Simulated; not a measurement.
**Geometry relaxation of Ag₂B (part 1 of 3)**

Ag₂B (R-3m, 3 atoms in the cell), computed with DFT, PBEsol, PAW with the program's default frozen-core files, scalar-relativistic, no spin polarisation.

The structure was built on a prototype by a generator; it need not be a known phase. It belongs to a series of runs on one base structure; here: cell and atoms relaxed, PAW files.

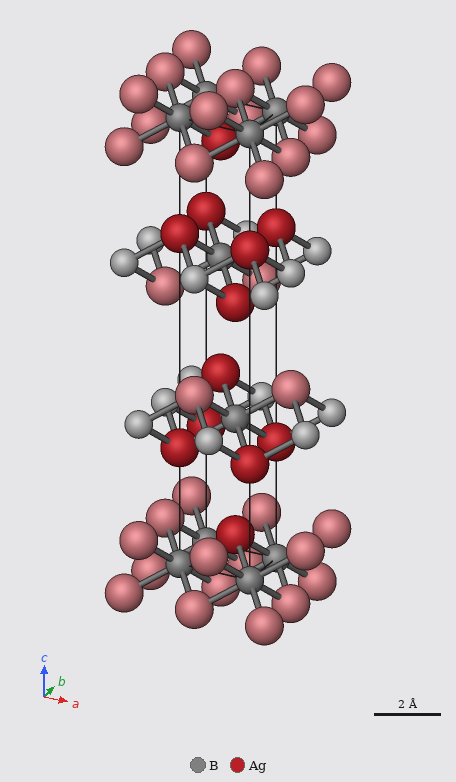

Fig. 1: The structure as given in the input (ball-and-stick view of the cell 3 times as large as that of the calculation, set on its symmetry axes, seen slightly off an axis; neighbours outside the cell are drawn fainter). An atom can appear more than once, as a periodic image. Near neighbours in the periodic cell (some may lie outside the picture): B has 6 Ag at 2.04 Å; Ag has 3 B at 2.04 Å.

### Input file
```yaml
crystal:
  lattice:
    - [1.5285567594, -0.8825126565, 4.6875740622]
    - [0.0, 1.765025313, 4.6875740622]
    - [-1.5285567594, -0.8825126565, 4.6875740622]
  atoms:
    - { symbol: B, position: [0.0, 0.0, 0.0] }
    - { symbol: Ag, position: [0.26, 0.26, 0.26] }
    - { symbol: Ag, position: [0.74, 0.74, 0.74] }
kpoints:
  mp_grid: { grid: [14, 14, 14] }
scf:
  occupations: { method: fermi_dirac, width: 0.05 }
hamiltonian:
  xc: pbesol
  pseudopotentials: { kind: paw }
output:
  forces: true
  stress: true
relax:
  f_tol: 0.005
  max_steps: 50
  cell: {}
```

Launched with:
```bash
dft run input.yaml --threads 1 --pin off --max-ram 3072MiB --backend cpu --events-out ev --progress --plain --runs-dir out
```

### Log
```
basis.fft_grid_basis auto: the FFT boxes are laid along the combinations [[1, 0, -1], [0, 1, -1], [0, 0, 1]] of the cell's own vectors, 3.057, 3.057 and 5.009 Å long. The dense box has 24×24×36 points. Along the cell's own vectors, as sized, it would have 36×36×36, 2.25 times as many. Of the 12 symmetry operations that the crystal satisfies within crystal.symmetry.tolerance (time reversal apart; of a slab, those that keep its plane) the dense box along the cell's own vectors carries 12, and the one as laid loses 8 of those. basis.fft_grid_basis: typed keeps the cell's own vectors: state it where this run's energies or levels are differenced outside the engine with another run's, or held beside a run that keeps those vectors.
Engine: dft, aarch64-unknown-linux-gnu
Pseudopotentials: kind: paw
Pseudopotential: B, paw, valence charge 3, recommended cutoff 420 eV (normal), B.paw
Pseudopotential: Ag, paw, valence charge 19, recommended cutoff 420 eV (normal), Ag.paw
Functional definition: PBEsol
  exchange = pbesol_x
  correlation = pbesol_c
Crystal: 3 atoms, lattice volume = 37.940 Å³
Basis set: ecut = 420 eV, 729 PW (Γ), FFT grids on a1−a3, a2−a3, a3, exchange–correlation on 48×48×72 points (8 copies of the dense FFT grid, shifted against one another)
Bands: 25, of which v1, the nominal top of the filled ones, is band 21 counted from 1 (20 counted from 0)
Symmetry: 12 space group operations
Space group: R-3m (ITA 166), of the structure as read, at distance tolerance 3.4e-5 Å
k-points: 288 of 2744
Non-local potential: B, projectors of the file, l = 0: 2, l = 1: 2, l = 2: 1
Non-local potential: Ag, projectors of the file, l = 0: 3, l = 1: 2, l = 2: 2, l = 3: 1
PAW form: soft (Blöchl's): semilocal exchange-correlation on the pseudo side does not see the compensation charge
PAW frozen core: B, regenerated for the run's functional, and the local potential with it (the file was generated under x = pbe(κ = 0.804, μ = 0.2195149727645171), c = pbe(β = 0.06672455060314922))
PAW frozen core: Ag, regenerated for the run's functional, and the local potential with it (the file was generated under x = pbe(κ = 0.804, μ = 0.2195149727645171), c = pbe(β = 0.06672455060314922))
PAW one-centre angular grid: B, 110 points (default); XC on 64 Gauss nodes
PAW one-centre angular grid: Ag, 590 points (default); XC on 64 Gauss nodes
Initial density: superposition of atomic densities (neutral atoms: chi_scale 0, normalization atom), corrected by the library's trained network
Initial wavefunctions: pseudopotential atomic-orbital guess
Functional: x = pbesol(κ = 0.804, μ = 0.12345679012345678), c = pbesol(β = 0.046)
SCF iter   1: F=—  HF=-15193.311914 eV  |F-HF|=—  |Δ(HF+E_count)|=         —  Δρ=1.36e-2  dr2=6.19e-2  ethr=1.77e-3  ⟨swp⟩=5.8  Hψ=27259  notcnv=0
preconditioner: auto → Kerker (q_TF=auto, 2.764 Å⁻¹)  [metal: Δε(μ)=0.017 eV  Ē_g=11.202 eV  σ=0.050 eV  W_gap=0.09  n_scr=16 (ndim 8)  ℏωp=30.1 eV  f_vac=0.000  D(μ)=1.07/eV (n_scr^D=2)]
SCF iter   2: F=—  HF=-15193.295821 eV  |F-HF|=—  |Δ(HF+E_count)|=   1.61e-2  Δρ=4.19e-3  dr2=5.51e-3  ethr=1.51e-4  ⟨swp⟩=2.8  Hψ=14340  notcnv=0  defer=54
SCF iter   3: F=—  HF=-15193.294305 eV  |F-HF|=—  |Δ(HF+E_count)|=   1.52e-3  Δρ=1.79e-3  dr2=9.63e-4  ethr=1.34e-5  ⟨swp⟩=2.7  Hψ=10592  notcnv=0  defer=54
SCF iter   4: F=—  HF=-15193.294057 eV  |F-HF|=—  |Δ(HF+E_count)|=   2.48e-4  Δρ=3.22e-4  dr2=4.52e-5  ethr=2.35e-6  ⟨swp⟩=2.2  Hψ=11209  notcnv=0  defer=54
SCF iter   5: F=—  HF=-15193.294049 eV  |F-HF|=—  |Δ(HF+E_count)|=   7.60e-6  Δρ=9.22e-5  dr2=3.88e-6  ethr=1.10e-7  ⟨swp⟩=1.9  Hψ=9459  notcnv=0  defer=54
SCF iter   6: F=—  HF=-15193.294049 eV  |F-HF|=—  |Δ(HF+E_count)|=   3.38e-7  Δρ=1.87e-5  dr2=1.32e-7  ethr=9.46e-9  ⟨swp⟩=2.1  Hψ=9977  notcnv=0  defer=54
SCF iter   7: F=-15193.294049 eV  HF=-15193.294049 eV  |F-HF|=1.19e-9  |Δ(HF+E_count)|=   2.54e-9  Δρ=4.15e-6  dr2=5.38e-9  ethr=2.44e-10  ⟨swp⟩=4.0  Hψ=23649  notcnv=0
SCF 1 converged in 7 iterations: F = -15193.294049 eV  dr2 = 5.38e-9
  greatest PAW one-centre occupation: 1.001 electrons in one spin orbital (limit 2), on the Ag atom at site 2 (counted from 0), in its partial waves of l = 0
relax step   1: F+E_penalty+E_count = -15193.29404887 eV  Δ(F+E_penalty+E_count) = +0.000e0 eV  max|allowed force component| = 4.756e0 eV/Å  Δτ_max = 0.0000 Å  P = +42.884 GPa  Ω = 37.940 Å³  (7 SCF iters, dr2 threshold 1.00e-7 eV, accepted)
Crystal: 3 atoms, lattice volume = 39.590 Å³
Basis set: ecut = 420 eV, 771 PW (Γ), FFT grids on a1−a3, a2−a3, a3, exchange–correlation on 48×48×72 points (8 copies of the dense FFT grid, shifted against one another)
Initial density: handed on by an earlier stage of this run
Initial wavefunctions: those handed on with the density
iter 1 solved again at ethr=1.10e-3 eV; its pass at ethr=3.10e-3 eV (dr2=4.52e-1 eV) is discarded
SCF iter   1: F=—  HF=-15194.664786 eV  |F-HF|=—  |Δ(HF+E_count)|=         —  Δρ=3.32e-2  dr2=4.54e-1  ethr=1.10e-3  ⟨swp⟩=1.0  Hψ=39037  notcnv=0
preconditioner: auto → Kerker (q_TF=auto, 2.744 Å⁻¹)  [metal: Δε(μ)=0.015 eV  Ē_g=10.765 eV  σ=0.050 eV  W_gap=0.07  n_scr=14 (ndim 8)  ℏωp=29.5 eV  f_vac=0.000  D(μ)=1.22/eV (n_scr^D=8)]
SCF iter   2: F=—  HF=-15194.548982 eV  |F-HF|=—  |Δ(HF+E_count)|=   1.16e-1  Δρ=1.57e-2  dr2=8.46e-2  ethr=1.10e-3  ⟨swp⟩=2.8  Hψ=11769  notcnv=0
SCF iter   3: F=—  HF=-15194.522901 eV  |F-HF|=—  |Δ(HF+E_count)|=   2.61e-2  Δρ=4.10e-3  dr2=4.70e-3  ethr=2.06e-4  ⟨swp⟩=2.8  Hψ=13815  notcnv=0  defer=60
SCF iter   4: F=—  HF=-15194.522140 eV  |F-HF|=—  |Δ(HF+E_count)|=   7.61e-4  Δρ=8.87e-4  dr2=1.27e-4  ethr=1.15e-5  ⟨swp⟩=2.1  Hψ=11406  notcnv=0  defer=60
SCF iter   5: F=—  HF=-15194.522133 eV  |F-HF|=—  |Δ(HF+E_count)|=   7.30e-6  Δρ=1.23e-4  dr2=4.55e-6  ethr=3.09e-7  ⟨swp⟩=2.9  Hψ=14455  notcnv=0  defer=60
SCF iter   6: F=—  HF=-15194.522133 eV  |F-HF|=—  |Δ(HF+E_count)|=   1.35e-7  Δρ=2.43e-5  dr2=4.16e-7  ethr=7.32e-10  ⟨swp⟩=4.0  Hψ=23844  notcnv=0
SCF iter   7: F=-15194.522133 eV  HF=-15194.522133 eV  |F-HF|=9.63e-9  |Δ(HF+E_count)|=   6.47e-8  Δρ=7.70e-6  dr2=2.52e-8  ethr=7.32e-10  ⟨swp⟩=4.0  Hψ=22930  notcnv=0
SCF 2 converged in 7 iterations: F = -15194.522133 eV  dr2 = 2.52e-8
relax step   2: F+E_penalty+E_count = -15194.52213280 eV  Δ(F+E_penalty+E_count) = -1.228e0 eV  max|allowed force component| = 1.233e0 eV/Å  Δτ_max = 0.1599 Å  P = +14.726 GPa  Ω = 39.590 Å³  energy of the carried Pulay correction = -1.160e-3 eV  (7 SCF iters, dr2 threshold 3.00e-7 eV, accepted)
Crystal: 3 atoms, lattice volume = 42.206 Å³
Basis set: ecut = 420 eV, 843 PW (Γ), FFT grids on a1−a3, a2−a3, a3, exchange–correlation on 48×48×72 points (8 copies of the dense FFT grid, shifted against one another)
iter 1 solved again at ethr=3.84e-4 eV; its pass at ethr=3.10e-3 eV (dr2=1.58e-1 eV) is discarded
SCF iter   1: F=—  HF=-15194.728454 eV  |F-HF|=—  |Δ(HF+E_count)|=         —  Δρ=1.52e-2  dr2=1.59e-1  ethr=3.84e-4  ⟨swp⟩=1.0  Hψ=34975  notcnv=0
preconditioner: auto → Kerker (q_TF=auto, 2.715 Å⁻¹)  [metal: Δε(μ)=0.012 eV  Ē_g=10.129 eV  σ=0.050 eV  W_gap=0.06  n_scr=16 (ndim 8)  ℏωp=28.6 eV  f_vac=0.000  D(μ)=1.32/eV (n_scr^D=8)]
SCF iter   2: F=—  HF=-15194.693227 eV  |F-HF|=—  |Δ(HF+E_count)|=   3.52e-2  Δρ=5.57e-3  dr2=2.06e-2  ethr=3.84e-4  ⟨swp⟩=2.9  Hψ=11875  notcnv=0
SCF iter   3: F=—  HF=-15194.688099 eV  |F-HF|=—  |Δ(HF+E_count)|=   5.13e-3  Δρ=1.96e-3  dr2=1.84e-3  ethr=5.02e-5  ⟨swp⟩=1.9  Hψ=9118  notcnv=0
SCF iter   4: F=—  HF=-15194.687761 eV  |F-HF|=—  |Δ(HF+E_count)|=   3.38e-4  Δρ=4.06e-4  dr2=3.65e-5  ethr=4.48e-6  ⟨swp⟩=2.0  Hψ=10349  notcnv=0
SCF iter   5: F=—  HF=-15194.687760 eV  |F-HF|=—  |Δ(HF+E_count)|=   1.03e-6  Δρ=7.01e-5  dr2=2.69e-6  ethr=8.89e-8  ⟨swp⟩=2.5  Hψ=13092  notcnv=0
SCF iter   6: F=-15194.687760 eV  HF=-15194.687760 eV  |F-HF|=5.64e-8  |Δ(HF+E_count)|=   2.86e-7  Δρ=1.36e-5  dr2=1.31e-7  ethr=7.32e-10  ⟨swp⟩=4.0  Hψ=23724  notcnv=0
SCF 3 converged in 6 iterations: F = -15194.687760 eV  dr2 = 1.31e-7
relax step   3: F+E_penalty+E_count = -15194.68775992 eV  Δ(F+E_penalty+E_count) = -1.656e-1 eV  max|allowed force component| = 5.930e-1 eV/Å  Δτ_max = 0.0157 Å  P = +3.163 GPa  Ω = 42.206 Å³  energy of the carried Pulay correction = -2.902e-3 eV  (6 SCF iters, dr2 threshold 3.00e-7 eV, accepted)
Crystal: 3 atoms, lattice volume = 42.833 Å³
Basis set: ecut = 420 eV, 861 PW (Γ), FFT grids on a1−a3, a2−a3, a3, exchange–correlation on 48×48×72 points (8 copies of the dense FFT grid, shifted against one another)
iter 1 solved again at ethr=9.19e-5 eV; its pass at ethr=3.10e-3 eV (dr2=3.77e-2 eV) is discarded
SCF iter   1: F=—  HF=-15194.735441 eV  |F-HF|=—  |Δ(HF+E_count)|=         —  Δρ=8.84e-3  dr2=3.88e-2  ethr=9.19e-5  ⟨swp⟩=1.0  Hψ=35261  notcnv=0
preconditioner: auto → Kerker (q_TF=auto, 2.708 Å⁻¹)  [metal: Δε(μ)=0.004 eV  Ē_g=9.865 eV  σ=0.050 eV  W_gap=0.02  n_scr=16 (ndim 8)  ℏωp=28.4 eV  f_vac=0.000  D(μ)=1.10/eV (n_scr^D=2)]
SCF iter   2: F=—  HF=-15194.726573 eV  |F-HF|=—  |Δ(HF+E_count)|=   8.87e-3  Δρ=3.98e-3  dr2=6.08e-3  ethr=9.19e-5  ⟨swp⟩=2.9  Hψ=11881  notcnv=0
SCF iter   3: F=—  HF=-15194.724923 eV  |F-HF|=—  |Δ(HF+E_count)|=   1.65e-3  Δρ=1.31e-3  dr2=5.82e-4  ethr=1.48e-5  ⟨swp⟩=1.8  Hψ=9238  notcnv=0
SCF iter   4: F=—  HF=-15194.724816 eV  |F-HF|=—  |Δ(HF+E_count)|=   1.07e-4  Δρ=2.60e-4  dr2=2.34e-5  ethr=1.42e-6  ⟨swp⟩=2.1  Hψ=10728  notcnv=0
SCF iter   5: F=—  HF=-15194.724816 eV  |F-HF|=—  |Δ(HF+E_count)|=   9.18e-7  Δρ=6.26e-5  dr2=2.46e-6  ethr=5.71e-8  ⟨swp⟩=2.6  Hψ=10847  notcnv=0
SCF iter   6: F=-15194.724815 eV  HF=-15194.724815 eV  |F-HF|=9.63e-8  |Δ(HF+E_count)|=   3.49e-7  Δρ=1.70e-5  dr2=2.02e-7  ethr=7.32e-10  ⟨swp⟩=4.0  Hψ=23785  notcnv=0
SCF 4 converged in 6 iterations: F = -15194.724815 eV  dr2 = 2.02e-7
relax step   4: F+E_penalty+E_count = -15194.72481512 eV  Δ(F+E_penalty+E_count) = -3.706e-2 eV  max|allowed force component| = 3.578e-2 eV/Å  Δτ_max = 0.0480 Å  P = -0.620 GPa  Ω = 42.833 Å³  energy of the carried Pulay correction = -3.303e-3 eV  (6 SCF iters, dr2 threshold 3.00e-7 eV, accepted)
Crystal: 3 atoms, lattice volume = 42.712 Å³
Basis set: ecut = 420 eV, 863 PW (Γ), FFT grids on a1−a3, a2−a3, a3, exchange–correlation on 48×48×72 points (8 copies of the dense FFT grid, shifted against one another)
iter 1 solved again at ethr=2.77e-6 eV; its pass at ethr=3.10e-3 eV (dr2=1.13e-3 eV) is discarded
SCF iter   1: F=—  HF=-15194.737395 eV  |F-HF|=—  |Δ(HF+E_count)|=         —  Δρ=2.25e-3  dr2=1.12e-3  ethr=2.77e-6  ⟨swp⟩=1.4  Hψ=39452  notcnv=0
preconditioner: auto → Kerker (q_TF=auto, 2.710 Å⁻¹)  [metal: Δε(μ)=0.019 eV  Ē_g=9.780 eV  σ=0.050 eV  W_gap=0.09  n_scr=16 (ndim 8)  ℏωp=28.4 eV  f_vac=0.000  D(μ)=1.00/eV (n_scr^D=2)]
SCF iter   2: F=—  HF=-15194.737283 eV  |F-HF|=—  |Δ(HF+E_count)|=   1.11e-4  Δρ=1.36e-3  dr2=4.23e-4  ethr=2.74e-6  ⟨swp⟩=1.0  Hψ=7200  notcnv=0
SCF iter   3: F=—  HF=-15194.737226 eV  |F-HF|=—  |Δ(HF+E_count)|=   5.74e-5  Δρ=2.19e-4  dr2=2.29e-5  ethr=1.03e-6  ⟨swp⟩=1.1  Hψ=7457  notcnv=0
SCF iter   4: F=—  HF=-15194.737225 eV  |F-HF|=—  |Δ(HF+E_count)|=   7.16e-7  Δρ=8.40e-5  dr2=4.80e-6  ethr=5.58e-8  ⟨swp⟩=2.5  Hψ=12648  notcnv=0
SCF iter   5: F=—  HF=-15194.737224 eV  |F-HF|=—  |Δ(HF+E_count)|=   8.04e-7  Δρ=2.47e-5  dr2=3.10e-7  ethr=1.17e-8  ⟨swp⟩=2.4  Hψ=10453  notcnv=0
SCF iter   6: F=-15194.737224 eV  HF=-15194.737224 eV  |F-HF|=4.19e-9  |Δ(HF+E_count)|=   5.28e-8  Δρ=5.69e-6  dr2=1.64e-8  ethr=7.32e-10  ⟨swp⟩=3.9  Hψ=21033  notcnv=0
SCF 5 converged in 6 iterations: F = -15194.737224 eV  dr2 = 1.64e-8
relax step   5: F+E_penalty+E_count = -15194.73722425 eV  Δ(F+E_penalty+E_count) = -1.241e-2 eV  max|allowed force component| = 1.414e-2 eV/Å  Δτ_max = 0.0097 Å  P = -0.725 GPa  Ω = 42.712 Å³  energy of the carried Pulay correction = -3.226e-3 eV  (6 SCF iters, dr2 threshold 3.00e-7 eV, accepted)
Crystal: 3 atoms, lattice volume = 42.456 Å³
Basis set: ecut = 420 eV, 833 PW (Γ), FFT grids on a1−a3, a2−a3, a3, exchange–correlation on 48×48×72 points (8 copies of the dense FFT grid, shifted against one another)
iter 1 solved again at ethr=5.20e-6 eV; its pass at ethr=3.10e-3 eV (dr2=2.13e-3 eV) is discarded
SCF iter   1: F=—  HF=-15194.747760 eV  |F-HF|=—  |Δ(HF+E_count)|=         —  Δρ=2.90e-3  dr2=2.13e-3  ethr=5.20e-6  ⟨swp⟩=1.2  Hψ=39882  notcnv=0
preconditioner: auto → Kerker (q_TF=auto, 2.712 Å⁻¹)  [metal: Δε(μ)=0.016 eV  Ē_g=9.800 eV  σ=0.050 eV  W_gap=0.08  n_scr=16 (ndim 8)  ℏωp=28.5 eV  f_vac=0.000  D(μ)=1.11/eV (n_scr^D=2)]
SCF iter   2: F=—  HF=-15194.747421 eV  |F-HF|=—  |Δ(HF+E_count)|=   3.39e-4  Δρ=1.69e-3  dr2=7.17e-4  ethr=5.20e-6  ⟨swp⟩=1.0  Hψ=7202  notcnv=0
SCF iter   3: F=—  HF=-15194.747282 eV  |F-HF|=—  |Δ(HF+E_count)|=   1.39e-4  Δρ=3.31e-4  dr2=5.17e-5  ethr=1.75e-6  ⟨swp⟩=2.5  Hψ=10852  notcnv=0
SCF iter   4: F=—  HF=-15194.747276 eV  |F-HF|=—  |Δ(HF+E_count)|=   5.83e-6  Δρ=1.10e-4  dr2=8.63e-6  ethr=1.26e-7  ⟨swp⟩=2.4  Hψ=12537  notcnv=0
SCF iter   5: F=—  HF=-15194.747275 eV  |F-HF|=—  |Δ(HF+E_count)|=   1.56e-6  Δρ=3.55e-5  dr2=6.87e-7  ethr=2.11e-8  ⟨swp⟩=2.4  Hψ=10446  notcnv=0
SCF iter   6: F=-15194.747275 eV  HF=-15194.747275 eV  |F-HF|=1.38e-8  |Δ(HF+E_count)|=   1.22e-7  Δρ=8.44e-6  dr2=3.70e-8  ethr=7.32e-10  ⟨swp⟩=4.0  Hψ=23150  notcnv=0
SCF 6 converged in 6 iterations: F = -15194.747275 eV  dr2 = 3.70e-8
relax step   6: F+E_penalty+E_count = -15194.74727470 eV  Δ(F+E_penalty+E_count) = -1.005e-2 eV  max|allowed force component| = 9.650e-2 eV/Å  Δτ_max = 0.0181 Å  P = -0.696 GPa  Ω = 42.456 Å³  energy of the carried Pulay correction = -3.062e-3 eV  (6 SCF iters, dr2 threshold 3.00e-7 eV, accepted)
Crystal: 3 atoms, lattice volume = 41.899 Å³
Basis set: ecut = 420 eV, 821 PW (Γ), FFT grids on a1−a3, a2−a3, a3, exchange–correlation on 48×48×72 points (8 copies of the dense FFT grid, shifted against one another)
iter 1 solved again at ethr=2.09e-5 eV; its pass at ethr=3.10e-3 eV (dr2=8.55e-3 eV) is discarded
```

Timing: the run behind this (3 atoms in its input) took 2.6 min of wall time on one thread of Arm Neoverse V2, with a peak memory of 0.49 GiB. The host was shared with other jobs. The program was a development build.
